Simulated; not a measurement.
# The potential across two layers of 1T-NbTe₂

Two layers of 1T-NbTe₂ between vacuum on both sides (PBE-D3(BJ), 18 × 18 k-points in the plane). The curve is the electrostatic potential energy of an electron, averaged over planes parallel to the surface; zero is the Fermi level.

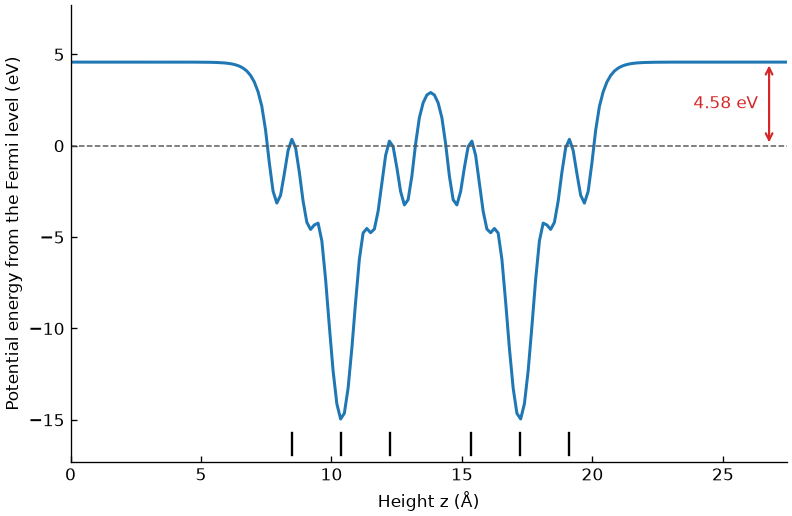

Away from the layers the potential is flat, and its height above the Fermi level is the work function: 4.58 eV on both faces. The ticks at the foot mark the six atomic layers, 10.6 Å from the first to the last. Near the atoms the curve depends on how their cores are smoothed; only its flat parts count here. The sheet is a model: the run doesn't tell whether it can be made.

Unless a measurement is named, the values are calculated.

Cost of the run (SCF and DOS, PBE-D3(BJ), NbTe2, 6 atoms, k-mesh 18×18×1, cutoff 420 eV): 27 s of wall time on 4 threads of Arm Neoverse V2, shared host.
